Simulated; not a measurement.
# CaBe: the cost of one run

Computed with an electronic-structure code (DFT PBE, scalar-relativistic, plane waves, PAW, unless a step's input says otherwise).

### Step 1. The starting structure

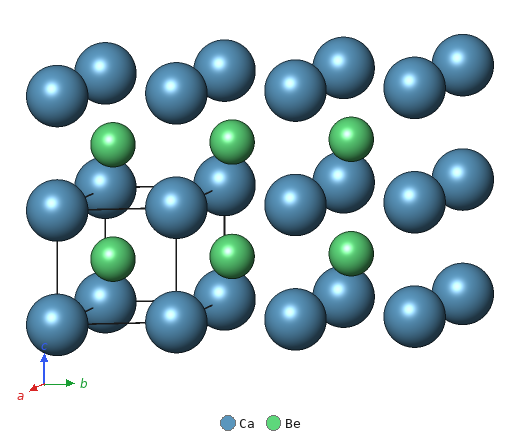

Start, viewed slightly off an axis; calcium blue, beryllium green. 1×3×2 cells are drawn. Atoms on the faces are drawn again on the opposite ones.

Coordinates:

```cif
data_structure
_symmetry_space_group_name_H-M 'P 1'
_symmetry_Int_Tables_number 1
_cell_length_a 3.3702
_cell_length_b 3.3702
_cell_length_c 3.2871
_cell_angle_alpha 90.000
_cell_angle_beta 90.000
_cell_angle_gamma 120.000
_cell_volume 32.33
loop_
_atom_site_label
_atom_site_type_symbol
_atom_site_fract_x
_atom_site_fract_y
_atom_site_fract_z
_atom_site_occupancy
Ca1 Ca 0.00000 0.00000 0.00000 1
Be1 Be 0.66667 0.33333 0.50000 1
```

(A quick probe on a coarse mesh, which set the mesh and smearing, is not shown.)

### Step 3. Coarse relaxation

File input.yaml:

```yaml
crystal:
  lattice:
    - [3.3701802282, 0.0, 0.0]
    - [-1.6850901141, 2.9186616929, 0.0]
    - [0.0, 0.0, 3.28710055]
  atoms:
    - { symbol: Ca, position: [0.0, 0.0, 0.0] }
    - { symbol: Be, position: [0.6666666667, 0.3333333333, 0.5] }
basis:
  ecutwfc: 420
kpoints:
  mp_grid: { grid: [6, 6, 6] }
hamiltonian:
  xc: pbe
scf:
  occupations: { method: gaussian, width: 0.1 }
  lower_state_search: "off"
output:
  forces: true
  stress: true
  eigenvalues: true
relax:
  adjacent_minimum: "off"
  f_tol: 0.04
  max_steps: 70
  cell: { stress_tol: 0.4 }
```

Run with:

```bash
> dft run input.yaml --threads 1 --pin off --max-ram 2560MiB --backend cpu --events-out ev --progress --plain --runs-dir out
```

What time and memory should one allow on 1 thread of Arm Neoverse V1, shared host?

About 14 s, with a peak of 0.29 GiB.
